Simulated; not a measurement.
## Electronic structure of C₂H₄BClO in real space

```json
{"atom": "Cl", "x (Å)": "-1.6279", "y (Å)": "2.1393", "z (Å)": "0.9096"}
{"atom": "B", "x (Å)": "-0.7341", "y (Å)": "0.7941", "z (Å)": "0.2572"}
{"atom": "C", "x (Å)": "0.6591", "y (Å)": "0.1010", "z (Å)": "0.4839"}
{"atom": "C", "x (Å)": "0.0912", "y (Å)": "-0.7774", "z (Å)": "-0.6370"}
{"atom": "O", "x (Å)": "-1.1635", "y (Å)": "-0.0318", "z (Å)": "-0.7336"}
{"atom": "H", "x (Å)": "1.5480", "y (Å)": "0.6748", "z (Å)": "0.2244"}
{"atom": "H", "x (Å)": "0.8155", "y (Å)": "-0.4007", "z (Å)": "1.4382"}
{"atom": "H", "x (Å)": "0.6185", "y (Å)": "-0.7319", "z (Å)": "-1.5905"}
{"atom": "H", "x (Å)": "-0.1183", "y (Å)": "-1.8137", "z (Å)": "-0.3695"}
```

Geometry: PBE0-D4/def2-TZVP.

Method: RKS PBE0-D4/def2-TZVPP.

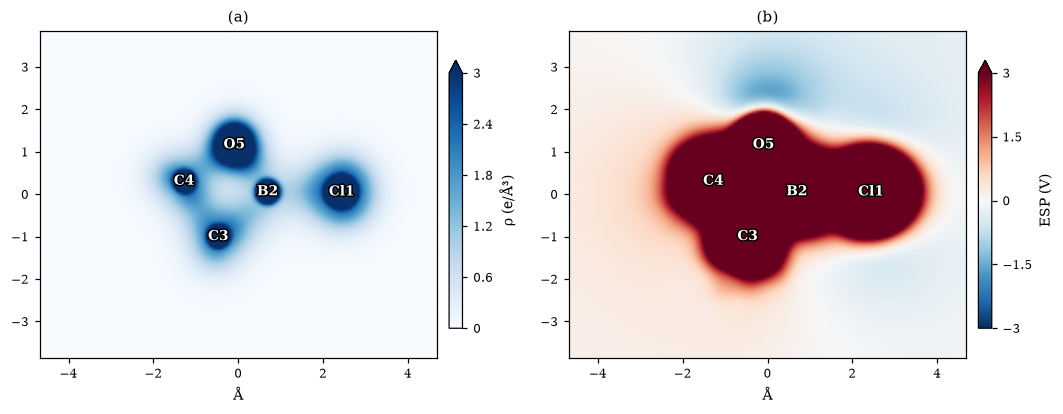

Figure 1. (a) electron density; (b) molecular electrostatic potential on the plane of atoms Cl1, B2 and O5.

> What does the map show?

The plane passes through Cl, B, C and O nuclei. B–O (1.36 Å): the density is about 2.2 e/Å³ at the midpoint. C–O (1.46 Å): the density is about 1.8 e/Å³ at the midpoint, with its minimum of 1.6 e/Å³ about 0.5 Å from C. C–C (1.53 Å): the density is about 1.6 e/Å³ at the midpoint. C–B (1.57 Å): ρ is about 1.4 e/Å³ halfway. B–Cl (1.74 Å): ρ at the midpoint is about 1.4 e/Å³. In this plane, outside the dense part of the molecule, the potential is most negative (−1.6 V) near O5.

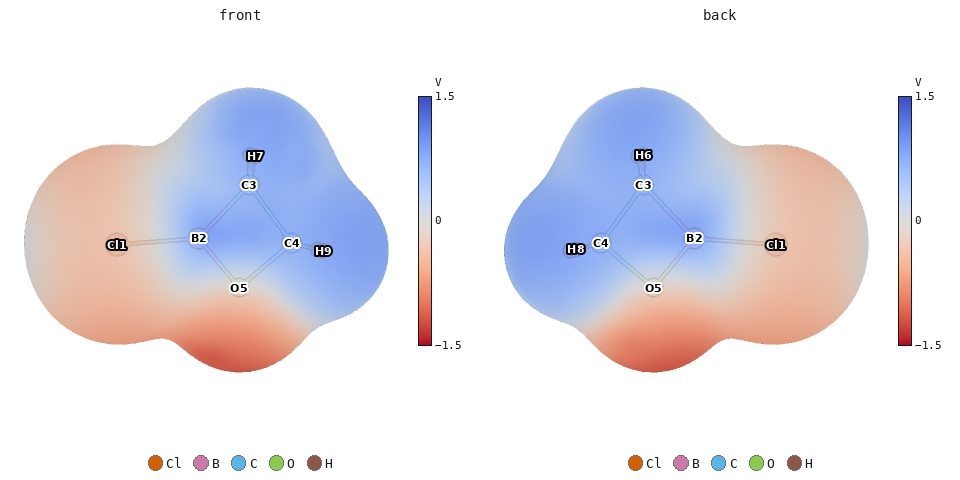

Figure 2. The electrostatic potential painted on the density surface at 0.001 e/bohr³, seen from the front and from behind; red is negative and blue positive.

> Which sites attract a positive test charge, and which a negative one?

A positive charge is drawn to the negative regions and a negative charge to the positive ones. The most negative region (about −1.2 V, or −28 kcal/mol for a unit charge) lies over O5, the most positive (about +0.8 V, or +18 kcal/mol for a unit charge) over the B and H atoms. O5 is a likely acceptor of a hydrogen bond.

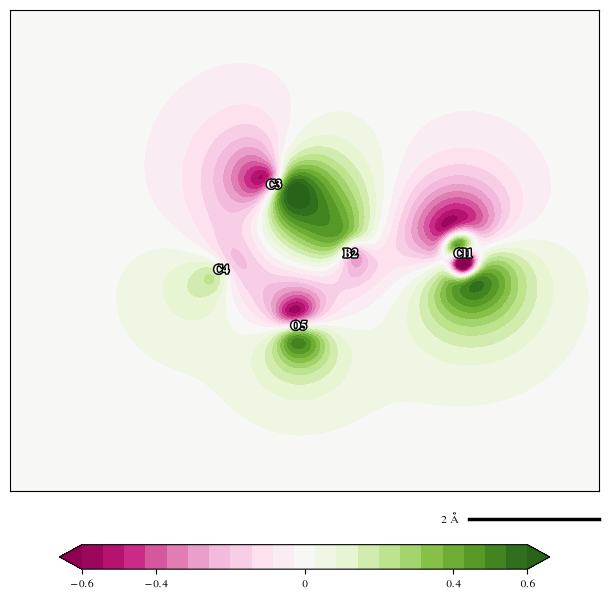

Figure 3. The HOMO on the plane of atoms C3, B2 and O5 (values in Å⁻³ᐟ²; the overall sign is arbitrary).

> Describe this orbital and give its energy.

By Hirshfeld shares it lies mainly on Cl1 (about 45 %), C3 (about 25 %), B2 (about 15 %) and O5 (about 10 %). Its energy is −8.64 eV.

Time and hardware: the PBE0-D4/def2-TZVPP single point behind this (9 atoms in its input) took 4 s of wall time on 2 threads of Arm Neoverse V1. The command was `dft run in.yaml --threads 2 --pin off --events-out ev --progress --plain --max-ram 4352MiB`. The host was shared with other jobs. The program was a development build.
